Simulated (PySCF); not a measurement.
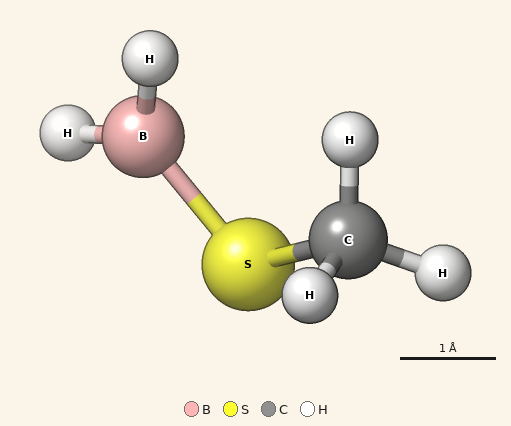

Figure 1. The structure as given in the input (ball-and-stick view, seen at a tilt). Bond lengths as drawn: B–H 1.17 Å, B–S 1.74 Å, C–H 1.08 to 1.09 Å and C–S 1.83 Å.

## NMR shielding calculation, with input and output: CH₅BS

CH₅BS, computed with GIAO HSE06/pcseg-1 NMR shielding, non-relativistic, gas phase (PySCF 2.14.0).

The geometry comes from this level: GFN2-xTB. It belongs to a series of runs on one base structure; here: HSE06/pcseg-1; conv 1e-06. Figures and captions count atoms from 1; the log counts them from 0 in places.

What the program printed:
```
final grid: 61024 points
cycle   1  E = -463.9126208647  dE =  6.702e-02  |g| = 1.788e-01  |ddm| = 2.671e+00
cycle   2  E = -463.9157922911  dE = -3.171e-03  |g| = 1.627e-01  |ddm| = 4.637e-01
cycle   3  E = -463.9240528744  dE = -8.261e-03  |g| = 3.151e-02  |ddm| = 2.111e-01
cycle   4  E = -463.9243278257  dE = -2.750e-04  |g| = 1.275e-02  |ddm| = 6.898e-02
cycle   5  E = -463.9243832881  dE = -5.546e-05  |g| = 2.492e-03  |ddm| = 2.347e-02
cycle   6  E = -463.9243851075  dE = -1.819e-06  |g| = 8.859e-04  |ddm| = 4.219e-03
cycle   7  E = -463.9243853533  dE = -2.459e-07  |g| = 1.807e-04  |ddm| = 1.223e-03
converged SCF energy = -463.9243853533

GIAO shielding tensors (ppm)
atom      isotropic    diamagn.    paramagn.     s11        s22        s33       span
  0 B       41.105     197.891    -156.786    -27.479     23.251    127.543    155.022
  1 S      372.289    1058.421    -686.132     49.162    473.488    594.218    545.056
  2 C      168.477     252.744     -84.267    142.040    163.259    200.132     58.092
  3 H       24.713      30.665      -5.951     18.061     26.924     29.155     11.094
  4 H       24.875      29.764      -4.889     19.747     26.922     27.957      8.210
  5 H       29.307      31.061      -1.754     25.229     27.636     35.055      9.826
  6 H       29.323      30.143      -0.820     24.593     27.320     36.055     11.462
  7 H       28.999      30.743      -1.744     24.513     26.994     35.492     10.979
```

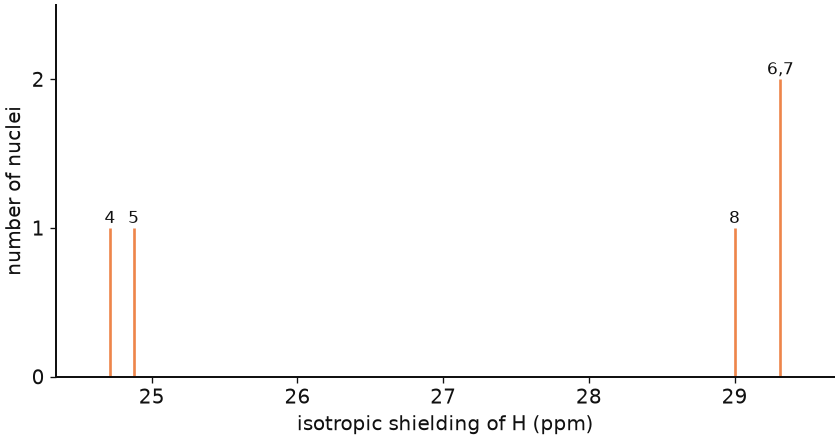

Figure 2. Isotropic shieldings of the hydrogen nuclei in this fixed geometry, labelled by atom number; shielding grows to the right, so chemical shift grows to the left. The least shielded is H4 (24.7 ppm), the most shielded H7 (29.3 ppm).

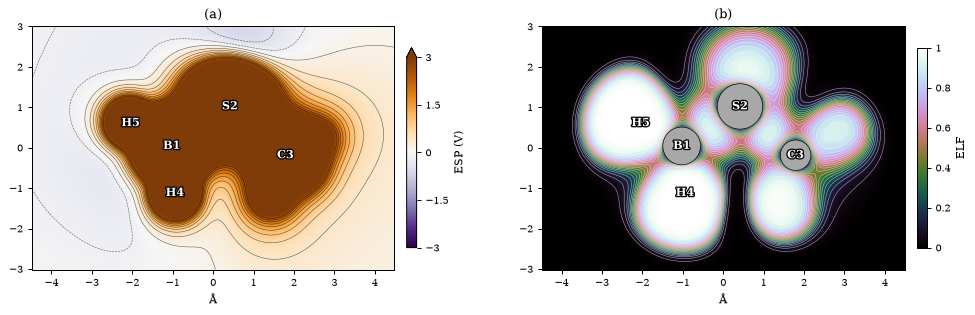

Figure 3. (a) molecular electrostatic potential; (b) electron localisation function on the plane of atoms B1, S2 and C3. Grey discs, where drawn, cover atomic cores. Atoms in the plane: B, S, C and H.

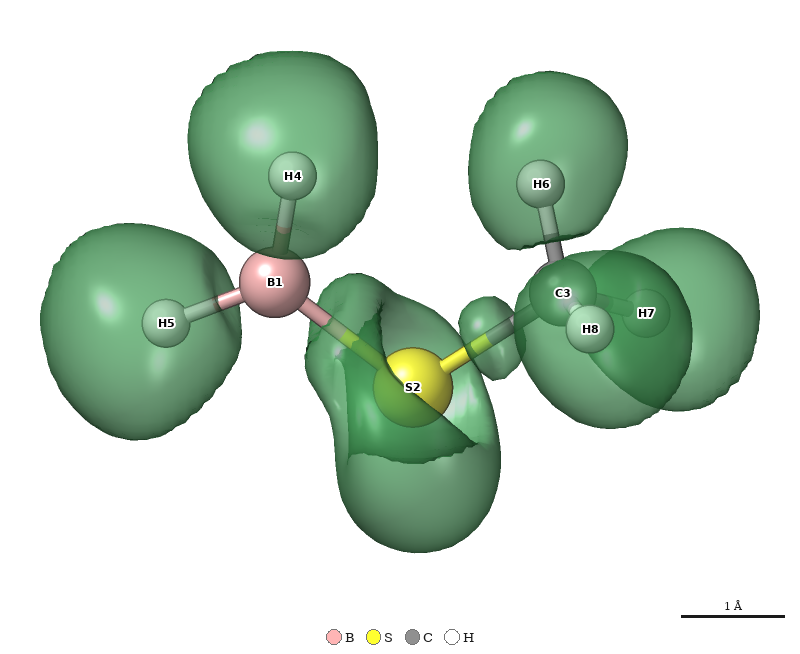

Figure 4. Isosurface of the electron localisation function at 0.8 (green), seen at a tilt. Only the valence region is drawn (cores and ρ < 0.01 e/Å³ removed). C–S (1.83 Å): the ELF peaks at about 0.90 between the atoms, which marks a covalent bond.

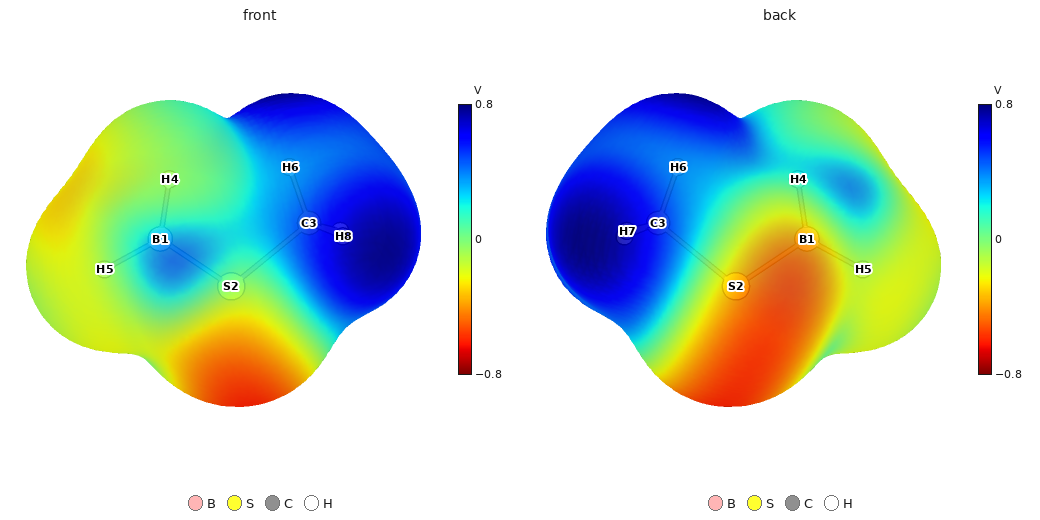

Figure 5. The molecular electrostatic potential painted on the density surface at 0.001 e/bohr³, seen at a tilt and from behind; the colour scale runs from red (negative) to blue (positive). Its dipole moment is 1.73 D.

This output came from the following input.

The input:
```
{"job": {"kind": "nmr", "xc": "HSE06", "basis": "pcseg-1", "pop": false, "scf": {"conv": 1e-06}}, "charge": 0, "multiplicity": 1}
B      1.576961    -0.107532     0.392739
S      0.199758    -0.696444    -0.498527
C     -1.245367     0.063337     0.331562
H      1.428000     0.592359     1.315597
H      2.628927    -0.453194     0.026943
H     -0.998096     0.302585     1.359110
H     -2.058753    -0.653636     0.294006
H     -1.522373     0.961936    -0.211160
```

The first line tells a small driver script what to run in PySCF; the rest is the geometry in Å.

Launch command:
```bash
OMP_NUM_THREADS=1 python <driver script> task.json out
```

Summary:

```csv
quantity,value
outcome,converged
total energy,−463.924385 hartree
HOMO,−7.52 eV
LUMO,−1.44 eV
dipole moment,1.73 D
"isotropic shielding, B",41.1 ppm
"isotropic shielding, S",372.3 ppm
"isotropic shielding, C",168.5 ppm
"isotropic shielding, H",24.7 to 29.3 ppm
hardware,"1 CPU thread, shared host"
wall time,8.4 s
peak memory,0.34 GiB
```

Notes:

Settings chosen away from the usual ones: HSE06/pcseg-1; conv 1e-06.

Hardware used: one thread of Arm Neoverse N1. The machine was shared with other jobs.
